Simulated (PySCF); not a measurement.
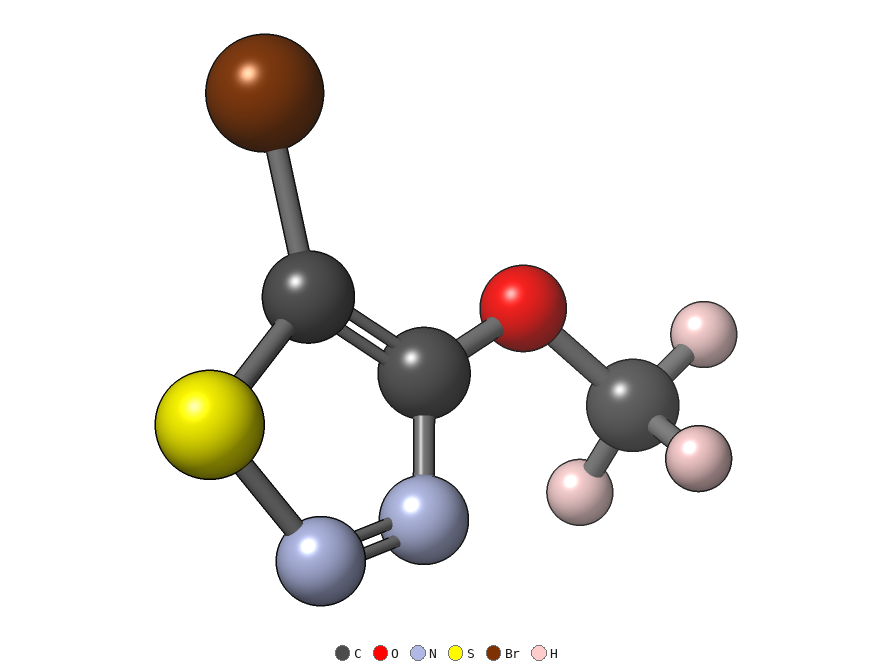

Computed geometry: GFN2-xTB optimisation. No frequency run is at hand to confirm it as a minimum. Properties computed with ωB97X-D/def2-SVPD, gas phase (PySCF 2.14.0). Excitations: vertical, linear response.

What is the HOMO energy (Kohn–Sham orbital)?

Answer. −8.92 eV.

What is the brightest of the 8 lowest singlets?

Answer. 4.68 eV.

Give the mean static polarisability at this level.

Answer. 92.0 bohr³.

Estimate the HOMO–LUMO gap.

Answer. 8.69 eV.

The geometry is semi-empirical. Around Br such bond lengths and angles can be off by a tenth of an ångström or more and by several degrees, and values that hang on the shape move with them.

The TDDFT wB97X-D/def2-SVPD run behind this (11 atoms in its input) took 1.9 min (wall time) on one thread (processor not recorded).
